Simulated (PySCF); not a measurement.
```xyz
6
charge 0, multiplicity 1
Ga   -0.9993    0.1446   -0.3177
O     0.8433    0.3684    0.3843
S    -0.4299   -1.9011   -0.5779
H     0.7717   -0.8152    0.0915
H    -1.8440    1.4672   -0.3212
H     1.6583    0.7362    0.7410
```

Geometry: start.

What structure does this define?

Formula GaH₃OS. All atoms lie on one plane. Coordination: 1 Ga T-shaped; 1 O T-shaped.

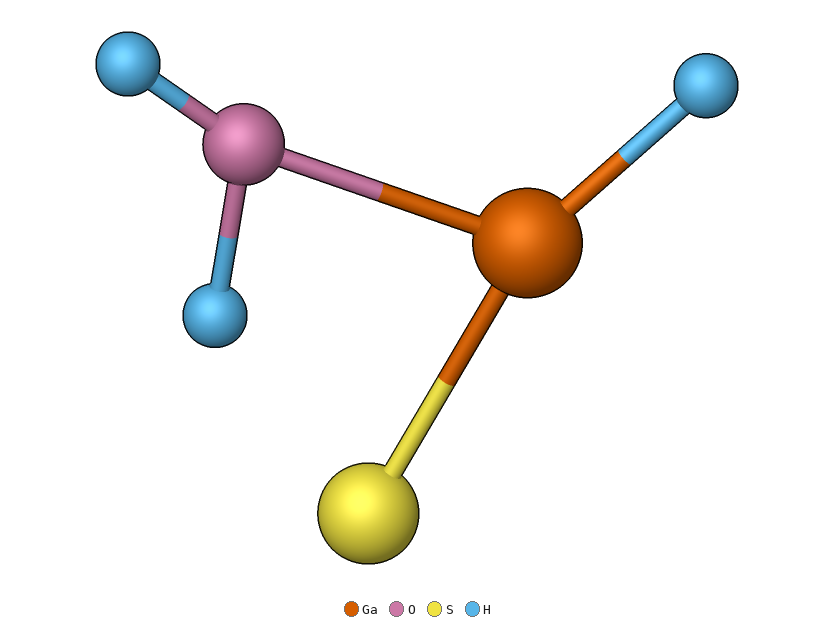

Simulated data, not a measurement (program: PySCF).

Timing: a run of the PBE0-D4/def2-SVP calculation behind this (6 atoms in its input) took 52 s (wall time) on 4 threads of Arm Neoverse V1. The host was shared with other jobs.
